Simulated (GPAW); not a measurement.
**The basis that the transmission of a Ag chain with one S atom in line needs**

Aim: T(E), conductance and thermopower of a Ag chain with one S atom in line, and what cheaper settings cost in accuracy.

Calculated with GPAW 26.7.0; GPAW LCAO, PAW setups; Landauer transmission from Green's functions with principal layers (ASE), zero bias.

## 1. The starting structure

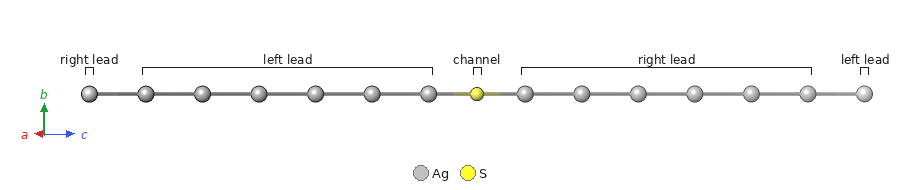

The cell as given, from the side, with the c axis across the page (silver light grey, sulfur yellow). Some periodic images of atoms are drawn too.

The cell holds 13 atoms: 12 Ag and 1 S. Cell: a = 9.000 Å, b = 9.000 Å, c = 33.803 Å, α = 90.0°, β = 90.0°, γ = 90.0°. Regions: left lead, 6 atoms (6 Ag); channel, 1 atom (1 S); right lead, 6 atoms (6 Ag). Vacuum lies along a and b. The structure is stacked along c, and the current runs across the ab planes.

## 2. GPAW, dzp

The script solves lead and junction separately, takes H and S in the orbital basis, and joins semi-infinite leads through their self-energies; the dzp basis is the working standard.

run.py reads:

```python
import json
import numpy as np
from ase import Atoms
from ase.transport.calculators import TransportCalculator
from gpaw import GPAW, FermiDirac
from gpaw.lcao.tools import get_lcao_hamiltonian
from scipy.linalg import eigh

# The junction with lead layers at both ends, along the third cell vector
device = Atoms(
    ['Ag', 'Ag', 'Ag', 'Ag', 'Ag', 'Ag', 'S', 'Ag', 'Ag', 'Ag', 'Ag', 'Ag', 'Ag'],
    positions=[
        [4.50000, 4.50000, 1.33000],
        [4.50000, 4.50000, 3.99000],
        [4.50000, 4.50000, 6.65000],
        [4.50000, 4.50000, 9.31000],
        [4.50000, 4.50000, 11.97000],
        [4.50000, 4.50000, 14.63000],
        [4.50000, 4.50000, 16.90150],
        [4.50000, 4.50000, 19.17300],
        [4.50000, 4.50000, 21.83300],
        [4.50000, 4.50000, 24.49300],
        [4.50000, 4.50000, 27.15300],
        [4.50000, 4.50000, 29.81300],
        [4.50000, 4.50000, 32.47300]],
    cell=[[9.0, 0.0, 0.0], [0.0, 9.0, 0.0], [0.0, 0.0, 33.803]],
    pbc=True)

# One principal layer of the lead: the first 4 atoms of the device
lead = Atoms(
    ['Ag', 'Ag', 'Ag', 'Ag'],
    positions=[
        [4.50000, 4.50000, 1.33000],
        [4.50000, 4.50000, 3.99000],
        [4.50000, 4.50000, 6.65000],
        [4.50000, 4.50000, 9.31000]],
    cell=[[9.0, 0.0, 0.0], [0.0, 9.0, 0.0], [0.0, 0.0, 10.64]],
    pbc=True)

settings = dict(mode='lcao', basis='dzp', xc='PBE', h=0.2,
                occupations=FermiDirac(0.1), maxiter=250,
                mixer=dict(beta=0.1, nmaxold=8, weight=100.0),
                convergence=dict(density=0.0001))
energies = np.arange(-3, 3 + 1e-9, 0.075)
eta = 0.0001
n1, n2 = 1, 1
# k and -k transmit alike, so half of the mesh across the current serves
mesh = [(i, j) for i in range(n1) for j in range(n2) if (i, j) <= (-i % n1, -j % n2)]
weights = np.array([1 if (i, j) == (-i % n1, -j % n2) else 2 for i, j in mesh]) / (n1 * n2)

# [... helper functions left out ...]
fermi_lead = ground_state(lead, (1, 1, 11), 'lead.txt')
fermi_device = ground_state(device, (1, 1, 3), 'device.txt')
# [... loop over the mesh left out, but for ...]
        # Shift the lead onto the potential of the device's first layer
        shift = ((H[:, 0, 0] - H0[:, 0, 0]) / S0[0, 0]).real.mean()
# [...]
kT = 8.617333e-5 * 300
bias = [0.1, 0.2, 0.5, 1.0, 1.5, 2.0]
# [... integrals and printing left out ...]
```

Command:

```
> OMP_NUM_THREADS=1 OPENBLAS_NUM_THREADS=1 python run.py
```

The program printed:

```text
basis functions: device 337, principal layer 108
Fermi level: lead -3.7843 eV, device -3.9206 eV; lead shifted by 0.0044 eV
largest coupling past the next layer 3.56e-05 eV, largest misfit of the first layer 0.137 eV
  E-E_F (eV)   T (one spin)  [channel counts left out]
    -3.000    1.5699e+00
    -2.925    1.3192e+00
    -2.850    1.1669e+00
    -2.775    1.0873e+00
    -2.700    1.0538e+00
    -2.625    1.0526e+00
    -2.550    1.0773e+00
    -2.475    1.1207e+00
    -2.400    1.1633e+00
    -2.325    1.1710e+00
    -2.250    1.1200e+00
    -2.175    1.0191e+00
    -2.100    8.9281e-01
    -2.025    7.5789e-01
    -1.950    6.1821e-01
    -1.875    4.6953e-01
[...]
2.475    2.6865e-01
     2.550    2.6515e-01
     2.625    2.6108e-01
     2.700    2.5635e-01
     2.775    2.5089e-01
     2.850    2.4461e-01
     2.925    2.3742e-01
     3.000    2.2921e-01
conductance at 300 K: 0.35517 G0 a cell; thermopower 0.8572 uV/K
current from the zero-bias T(E) at 0.1 V: 2.7484 uA
current from the zero-bias T(E) at 0.2 V: 5.4762 uA
current from the zero-bias T(E) at 0.5 V: 13.345 uA
current from the zero-bias T(E) at 1.0 V: 24.76 uA
current from the zero-bias T(E) at 1.5 V: 34.451 uA
current from the zero-bias T(E) at 2.0 V: 42.791 uA
```

Run time: 3.1 min. Hardware: 1 thread of Arm Neoverse N1, shared host; peak memory 1.3 GiB.

Numbers from this step:

```yaml
conductance: 0.3552 G₀
largest_coupling_past_the_next_principal_layer: 3.56e-5 eV
largest_misfit_of_the_first_principal_layer: 0.1374 eV
shift_that_aligns_the_lead: 0.004363 eV
basis_functions_of_the_junction: 337
basis_functions_of_a_principal_layer: 108
transmission_at_the_fermi_level_one_spin: 0.3568
```

One spin. The transmission, zone mean by energy, zero at the Fermi level:

| energy (eV) | transmission, zone mean |
| --- | --- |
| -3.000 | 1.57 |
| -2.475 | 1.12 |
| -2.325 | 1.17 |
| -2.025 | 0.758 |
| -1.500 | 9.1e-9 |
| -0.975 | 0.104 |
| -0.525 | 0.233 |
| -0.075 | 0.357 |
| 0.000 | 0.357 |
| 0.525 | 0.290 |
| 0.975 | 0.277 |
| 1.500 | 0.282 |
| 2.025 | 0.281 |
| 2.475 | 0.269 |
| 3.000 | 0.229 |

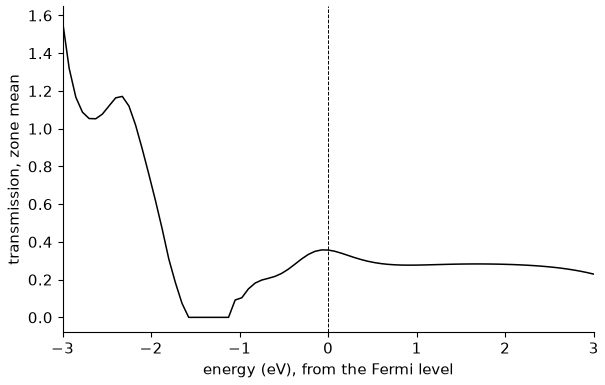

Transmission, zone mean against energy.

Not self-consistent under bias; the bias window is split evenly. Table of current through one cell, from the zero-bias transmission by bias:

| bias (V) | current through one cell, from the zero-bias transmission (μA) |
| --- | --- |
| 0.100 | 2.75 |
| 0.200 | 5.48 |
| 0.500 | 13.3 |
| 1.000 | 24.8 |
| 1.500 | 34.5 |
| 2.000 | 42.8 |

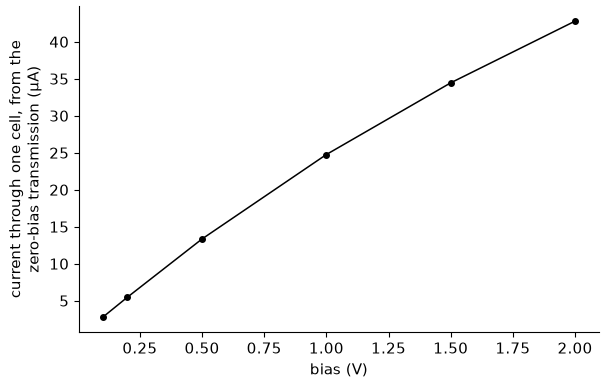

Current through one cell, from the zero-bias transmission against bias.

Transmission of the three most open eigenchannels against energy, zero at the Fermi level:

| energy (eV) | channel 1 | channel 2 | channel 3 |
| --- | --- | --- | --- |
| -3.0000 | 0.970 | 0.300 | 0.300 |
| -2.7750 | 0.899 | 0.0943 | 0.0943 |
| -2.4750 | 0.862 | 0.129 | 0.129 |
| -2.2500 | 0.787 | 0.166 | 0.166 |
| -2.0250 | 0.567 | 0.0956 | 0.0956 |
| -1.7250 | 0.184 | 8.6e-9 | 2.0e-11 |
| -1.5000 | 9.1e-9 | 6.8e-12 | 2.7e-12 |
| -1.2750 | 9.7e-9 | 5.6e-12 | 2.5e-12 |
| -0.9750 | 0.104 | 2.1e-9 | 1.0e-11 |
| -0.7500 | 0.198 | 7.5e-9 | 6.2e-12 |
| -0.5250 | 0.233 | 8.2e-9 | 6.8e-12 |
| -0.2250 | 0.333 | 8.6e-9 | 6.8e-12 |
| 0.0000 | 0.357 | 8.9e-9 | 6.8e-12 |
| 0.2250 | 0.328 | 9.0e-9 | 6.7e-12 |
| 0.5250 | 0.290 | 9.2e-9 | 6.6e-12 |
| 0.7500 | 0.279 | 9.4e-9 | 6.6e-12 |
| 0.9750 | 0.277 | 9.5e-9 | 6.5e-12 |
| 1.2750 | 0.280 | 9.6e-9 | 6.4e-12 |
| 1.5000 | 0.282 | 9.6e-9 | 6.3e-12 |
| 1.7250 | 0.283 | 9.7e-9 | 6.2e-12 |
| 2.0250 | 0.281 | 9.7e-9 | 6.0e-12 |
| 2.2500 | 0.276 | 9.6e-9 | 5.9e-12 |
| 2.4750 | 0.269 | 9.5e-9 | 5.8e-12 |
| 2.7750 | 0.251 | 9.3e-9 | 5.7e-12 |
| 3.0000 | 0.229 | 9.0e-9 | 8.1e-12 |

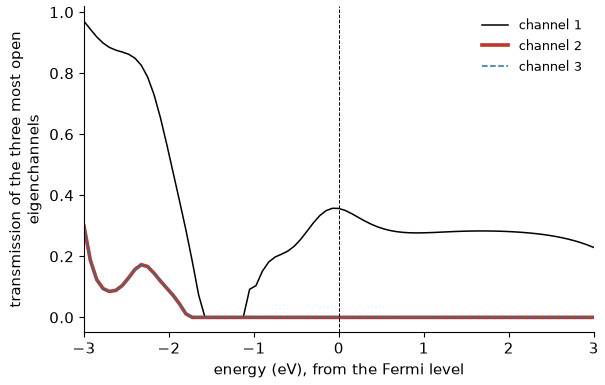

Transmission of the three most open eigenchannels, plotted against energy.

Couplings past the next layer reach 3.6e-5 eV, small enough to drop; the matrix elements of the cell's first layer differ from the bulk lead's by up to 0.14 eV. That layer keeps its own values in the calculation, and only beyond it is the lead taken as perfect. The Fermi levels of lead and junction count from different zeros of potential, one for each periodic cell; with both set to zero, the small remaining shift is what aligns them. By hand: G = 0.3552 × 77.48 μS = 27.5 μS, a resistance of 36.3 kΩ; at 0.1 V a linear junction would pass 2.75 μA, and the integral over the bias window gives 2.75 μA.

## 3. GPAW, szp: basis = "szp(dzp)"

The second zeta is dropped, the polarisation orbitals stay.

run.py, as its differences from that of step 2:

```diff
@@ -39,3 +39,3 @@
 
-settings = dict(mode='lcao', basis='dzp', xc='PBE', h=0.2,
+settings = dict(mode='lcao', basis='szp(dzp)', xc='PBE', h=0.2,
                 occupations=FermiDirac(0.1), maxiter=250,
```

The program printed:

```text
basis functions: device 189, principal layer 60
Fermi level: lead -3.7331 eV, device -3.8787 eV; lead shifted by 0.0042 eV
largest coupling past the next layer 3.56e-05 eV, largest misfit of the first layer 0.170 eV
  E-E_F (eV)   T (one spin)  [channel counts left out]
    -3.000    1.0182e+00
    -2.925    8.9724e-01
    -2.850    8.1988e-01
    -2.775    7.7682e-01
    -2.700    7.5898e-01
    -2.625    7.6080e-01
    -2.550    7.7920e-01
    -2.475    8.1130e-01
    -2.400    8.4800e-01
    -2.325    8.6555e-01
    -2.250    8.3675e-01
    -2.175    7.5997e-01
    -2.100    6.5613e-01
    -2.025    5.4401e-01
    -1.950    4.3223e-01
    -1.875    3.2377e-01
[...]
2.475    2.5288e-01
     2.550    2.4915e-01
     2.625    2.4488e-01
     2.700    2.4002e-01
     2.775    2.3449e-01
     2.850    2.2820e-01
     2.925    2.2109e-01
     3.000    2.1305e-01
conductance at 300 K: 0.35171 G0 a cell; thermopower 1.083 uV/K
current from the zero-bias T(E) at 0.1 V: 2.7213 uA
current from the zero-bias T(E) at 0.2 V: 5.4203 uA
current from the zero-bias T(E) at 0.5 V: 13.178 uA
current from the zero-bias T(E) at 1.0 V: 24.272 uA
current from the zero-bias T(E) at 1.5 V: 33.481 uA
current from the zero-bias T(E) at 2.0 V: 41.087 uA
```

Elapsed: 2.1 min, on 1 thread; peak memory 1.2 GiB.

Numbers from this step:

| Quantity | Value |
| --- | --- |
| conductance | 0.3517 G₀ |
| largest misfit of the first principal layer | 0.1699 eV |
| shift that aligns the lead | 0.004233 eV |
| basis functions of the junction | 189 |
| basis functions of a principal layer | 60 |
| transmission at the Fermi level (one spin) | 0.3535 |

One spin. Transmission, zone mean against energy, zero at the Fermi level:

| energy (eV) | transmission, zone mean |
| --- | --- |
| -3.0000 | 1.02 |
| -2.7750 | 0.777 |
| -2.4750 | 0.811 |
| -2.3250 | 0.866 |
| -2.2500 | 0.837 |
| -2.0250 | 0.544 |
| -1.7250 | 0.122 |
| -1.5000 | 3.4e-9 |
| -1.2750 | 3.6e-9 |
| -0.9750 | 0.0784 |
| -0.7500 | 0.179 |
| -0.5250 | 0.220 |
| -0.2250 | 0.329 |
| -0.0750 | 0.355 |
| 0.0000 | 0.354 |
| 0.2250 | 0.322 |
| 0.5250 | 0.281 |
| 0.7500 | 0.268 |
| 0.9750 | 0.266 |
| 1.2750 | 0.269 |
| 1.5000 | 0.270 |
| 1.7250 | 0.270 |
| 2.0250 | 0.267 |
| 2.2500 | 0.261 |
| 2.4750 | 0.253 |
| 2.7750 | 0.234 |
| 3.0000 | 0.213 |

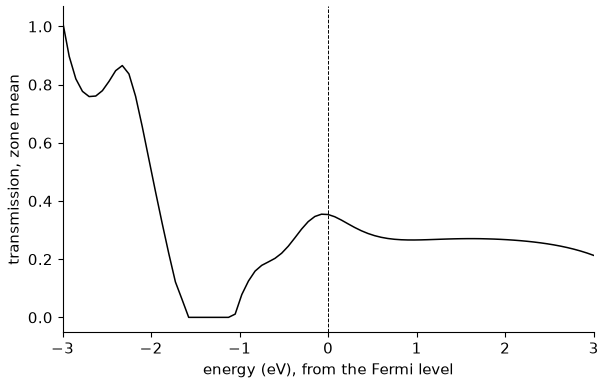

Transmission, zone mean against energy.

Not self-consistent under bias; the bias window is split evenly. The current through one cell, from the zero-bias transmission by bias:

| bias (V) | current through one cell, from the zero-bias transmission (μA) |
| --- | --- |
| 0.100 | 2.72 |
| 0.200 | 5.42 |
| 0.500 | 13.2 |
| 1.000 | 24.3 |
| 1.500 | 33.5 |
| 2.000 | 41.1 |

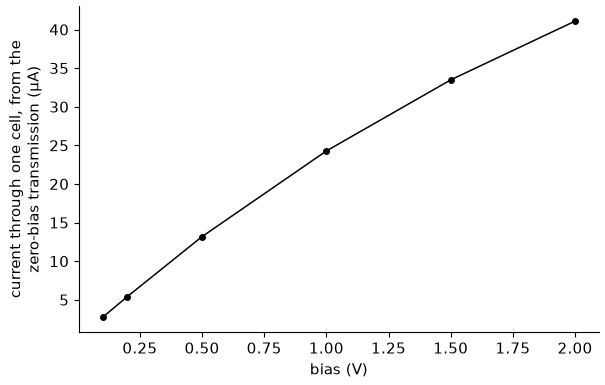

Current through one cell, from the zero-bias transmission against bias.

Transmission of the three most open eigenchannels against energy, zero at the Fermi level:

| energy (eV) | channel 1 | channel 2 | channel 3 |
| --- | --- | --- | --- |
| -3.0000 | 0.823 | 0.0977 | 0.0977 |
| -2.7750 | 0.708 | 0.0345 | 0.0345 |
| -2.4750 | 0.686 | 0.0626 | 0.0626 |
| -2.2500 | 0.618 | 0.109 | 0.109 |
| -2.0250 | 0.413 | 0.0655 | 0.0655 |
| -1.7250 | 0.122 | 3.1e-9 | 4.1e-10 |
| -1.5000 | 3.4e-9 | 5.3e-12 | 0 |
| -1.2750 | 3.6e-9 | 0 | 0 |
| -0.9750 | 0.0784 | 2.2e-9 | 0 |
| -0.7500 | 0.179 | 3.2e-9 | 0 |
| -0.5250 | 0.220 | 3.3e-9 | 0 |
| -0.2250 | 0.329 | 3.5e-9 | 0 |
| 0.0000 | 0.354 | 3.6e-9 | 0 |
| 0.2250 | 0.322 | 3.7e-9 | 0 |
| 0.5250 | 0.281 | 3.8e-9 | 0 |
| 0.7500 | 0.268 | 3.9e-9 | 0 |
| 0.9750 | 0.266 | 3.9e-9 | 0 |
| 1.2750 | 0.269 | 4.0e-9 | 0 |
| 1.5000 | 0.270 | 4.1e-9 | 0 |
| 1.7250 | 0.270 | 4.1e-9 | 0 |
| 2.0250 | 0.267 | 4.2e-9 | 0 |
| 2.2500 | 0.261 | 4.2e-9 | 0 |
| 2.4750 | 0.253 | 4.1e-9 | 0 |
| 2.7750 | 0.234 | 4.1e-9 | 0 |
| 3.0000 | 0.213 | 4.0e-9 | 2.5e-12 |

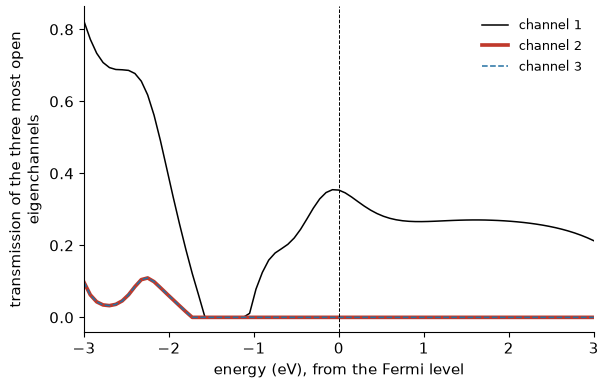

Transmission of the three most open eigenchannels against energy.

The conductance, 0.352 G₀, lies 1.0 % below that of the dzp run.

## 4. GPAW, sz: basis = "sz(dzp)"

The minimal basis is the cheapest rung: no second zeta and no polarisation.

run.py, as its differences from that of step 3:

```diff
@@ -39,3 +39,3 @@
 
-settings = dict(mode='lcao', basis='szp(dzp)', xc='PBE', h=0.2,
+settings = dict(mode='lcao', basis='sz(dzp)', xc='PBE', h=0.2,
                 occupations=FermiDirac(0.1), maxiter=250,
```

The program printed:

```text
basis functions: device 148, principal layer 48
Fermi level: lead -3.7330 eV, device -3.8855 eV; lead shifted by 0.0056 eV
largest coupling past the next layer 3.59e-05 eV, largest misfit of the first layer 0.107 eV
  E-E_F (eV)   T (one spin)  [channel counts left out]
    -3.000    1.5667e+00
    -2.925    1.3754e+00
    -2.850    1.1599e+00
[...]
2.925    2.1204e-01
     3.000    2.0361e-01
conductance at 300 K: 0.34768 G0 a cell; thermopower 1.268 uV/K
current from the zero-bias T(E) at 0.1 V: 2.6905 uA
current from the zero-bias T(E) at 0.2 V: 5.3609 uA
current from the zero-bias T(E) at 0.5 V: 13.061 uA
current from the zero-bias T(E) at 1.0 V: 24.135 uA
current from the zero-bias T(E) at 1.5 V: 33.395 uA
current from the zero-bias T(E) at 2.0 V: 41.173 uA
```

The job ended after 1.8 min (1 thread; peak memory 1.2 GiB).

This step gave:

- conductance: 0.3477 G₀
- largest coupling past the next principal layer: 3.59e-5 eV
- largest misfit of the first principal layer: 0.1071 eV
- shift that aligns the lead: 0.005584 eV
- basis functions of the junction: 148
- basis functions of a principal layer: 48
- transmission at the Fermi level (one spin): 0.3493

One spin. Table of transmission, zone mean by energy, zero at the Fermi level:

| energy (eV) | transmission, zone mean |
| --- | --- |
| -3.0000 | 1.57 |
| -2.7750 | 0.997 |
| -2.4750 | 0.792 |
| -2.2500 | 0.926 |
| -2.1000 | 1.02 |
| -2.0250 | 0.966 |
| -1.7250 | 0.457 |
| -1.5000 | 0.0983 |
| -1.2750 | 5.1e-12 |
| -0.9750 | 0.0876 |
| -0.7500 | 0.188 |
| -0.5250 | 0.222 |
| -0.2250 | 0.329 |
| -0.0750 | 0.351 |
| 0.0000 | 0.349 |
| 0.2250 | 0.318 |
| 0.5250 | 0.279 |
| 0.7500 | 0.267 |
| 0.9750 | 0.265 |
| 1.2750 | 0.268 |
| 1.5000 | 0.269 |
| 1.7250 | 0.269 |
| 2.0250 | 0.264 |
| 2.2500 | 0.257 |
| 2.4750 | 0.247 |
| 2.7750 | 0.226 |
| 3.0000 | 0.204 |

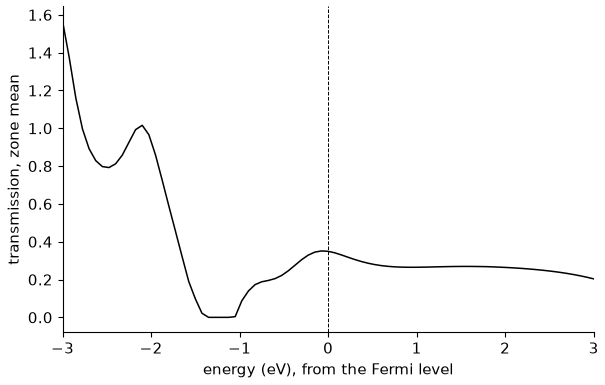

Transmission, zone mean, plotted against energy.

The conductance, 0.348 G₀, lies 2.1 % below that of the dzp run.

## 5. LDA in the dzp basis: xc = "LDA"

Back in the dzp basis, the functional changes from PBE to LDA, to set the spread between functionals beside that between bases.

run.py, as its differences from that of step 4:

```diff
@@ -39,3 +39,3 @@
 
-settings = dict(mode='lcao', basis='sz(dzp)', xc='PBE', h=0.2,
+settings = dict(mode='lcao', basis='dzp', xc='LDA', h=0.2,
                 occupations=FermiDirac(0.1), maxiter=250,
```

The program printed:

```text
basis functions: device 337, principal layer 108
Fermi level: lead -4.1931 eV, device -4.3063 eV; lead shifted by 0.0072 eV
largest coupling past the next layer 3.39e-05 eV, largest misfit of the first layer 0.160 eV
  E-E_F (eV)   T (one spin)  [channel counts left out]
    -3.000    1.5836e+00
    -2.925    1.3859e+00
    -2.850    1.2023e+00
[...]
2.925    2.3027e-01
     3.000    2.2118e-01
conductance at 300 K: 0.3902 G0 a cell; thermopower 1.028 uV/K
current from the zero-bias T(E) at 0.1 V: 3.0192 uA
current from the zero-bias T(E) at 0.2 V: 6.0141 uA
current from the zero-bias T(E) at 0.5 V: 14.627 uA
current from the zero-bias T(E) at 1.0 V: 26.984 uA
current from the zero-bias T(E) at 1.5 V: 37.299 uA
current from the zero-bias T(E) at 2.0 V: 45.574 uA
```

The job ended after 2.4 min (1 thread; peak memory 1.3 GiB).

This step gave:

| Item | Value |
| --- | --- |
| conductance | 0.3902 G₀ |
| largest coupling past the next principal layer | 3.39e-5 eV |
| largest misfit of the first principal layer | 0.1599 eV |
| shift that aligns the lead | 0.007204 eV |
| basis functions of the junction | 337 |
| basis functions of a principal layer | 108 |
| transmission at the Fermi level (one spin) | 0.3922 |

The conductance, 0.390 G₀, lies 10 % above that of the dzp run.

## 6. The ladder

Times are for 1 thread of Arm Neoverse N1, shared host. Results by setting:

| no. | run | conductance (G₀) | time | memory (GiB) |
| --- | --- | --- | --- | --- |
| 1 | dzp | 0.3552 | 3.1 min | 1.3 |
| 2 | szp | 0.3517 | 2.1 min | 1.2 |
| 3 | sz | 0.3477 | 1.8 min | 1.2 |
| 4 | dzp LDA | 0.3902 | 2.4 min | 1.3 |

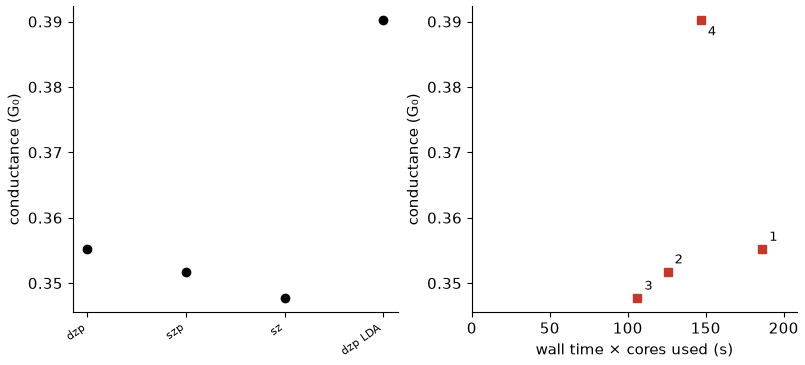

The series as plots; the last panel sets the first result against cost, with the runs numbered as in the table.

(Continued in part 2 of 2.)

[Logs are printed without paths, hosts, clocks, repeated set-up lines and the standing remarks that a program may print on its own settings, such as how far it seeks lower states.]

[Hosts, paths, dates, database ids (printed as entryN), source tags and the programs' standing remarks are cut or masked in the printed files.]
